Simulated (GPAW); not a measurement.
SiSbH4Cl: atomisation calculation

The run: atomisation calculation of SiSbH4Cl. Method and program: PBE/plane waves, RKS, scalar-relativistic datasets (GPAW 26.7.0).

The geometry comes from this level: GFN2-xTB.

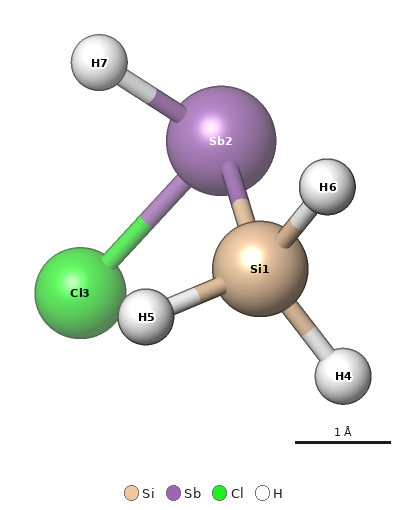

**Figure 1.** The input geometry (ball-and-stick view, seen at an oblique angle; atoms are numbered from 1 in the order of the input). Sticks mark near contacts. Bond lengths as drawn: Cl–Sb 2.36 Å, H–Sb 1.72 Å, H–Si 1.46 Å and Sb–Si 2.57 Å.

**Input file (atomise.py)**
```python
from ase import Atoms
from gpaw import GPAW, PW

# Structure
molecule = Atoms(['Si', 'Sb', 'Cl', 'H', 'H', 'H', 'H'],
    positions=[[ -0.872840,   0.438150,  -0.099610],
               [  0.754140,  -1.475510,   0.435490],
               [  2.254110,  -0.894270,  -1.297650],
               [ -1.610660,   0.102790,  -1.315420],
               [ -0.247750,   1.744800,  -0.277130],
               [ -1.833750,   0.532700,   0.998820],
               [  1.556740,  -0.448670,   1.555500]])
molecule.center(vacuum=4.5)

# Calculator
calc = GPAW(mode=PW(400), symmetry='off', xc='PBE', maxiter=100, txt='run.txt')
molecule.calc = calc

e = molecule.get_potential_energy()
e_mol = {'PBE': e}

# Spin-polarised atoms
e_atom = {}
for symbol in sorted(set(molecule.symbols)):
    atom = Atoms(symbol, cell=molecule.cell, pbc=molecule.pbc)
    atom.center()
    atom.calc = GPAW(mode=PW(400),
                     xc='PBE',
                     hund=True,
                     maxiter=150,
                     symmetry='off',
                     txt=f'{symbol}_atom.txt')
    e = atom.get_potential_energy()
    e_atom[symbol] = {'PBE': e}

atomisation = {xc: sum(e_atom[x][xc] for x in molecule.symbols) - e_mol[xc] for xc in e_mol}
for xc, de in atomisation.items():
    print(f'{xc:32} {de:9.3f} eV')
```

Hardware: 1 thread of Intel Xeon @ 2.70GHz, 189 GiB of memory available, shared host.

Command:
```bash
python atomise.py > atomise.log
```

**The program's output**
```
PBE                                 18.035 eV
```

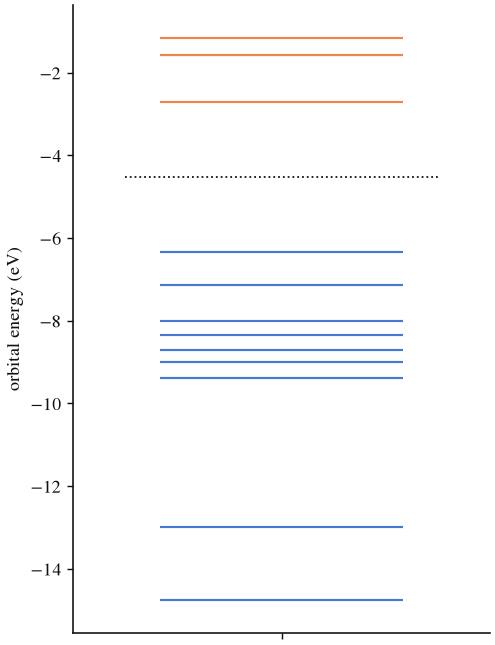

**Figure 2.** Orbital energies near the frontier; the dotted line parts filled from empty levels, and levels within 0.02 eV of each other stand side by side. Highest filled −6.34 eV, lowest empty −2.72 eV, 3.62 eV apart.

**Key numbers**

| quantity | value |
| --- | --- |
| outcome | converged |
| energy relative to the program's reference atoms | −25.1565 eV |
| atomisation energy | 18.035 eV |
| HOMO | −6.34 eV |
| LUMO | −2.72 eV |
| dipole moment | 2.23 D |
| wall time | 1.9 min |
| peak memory | 1.4 GiB |
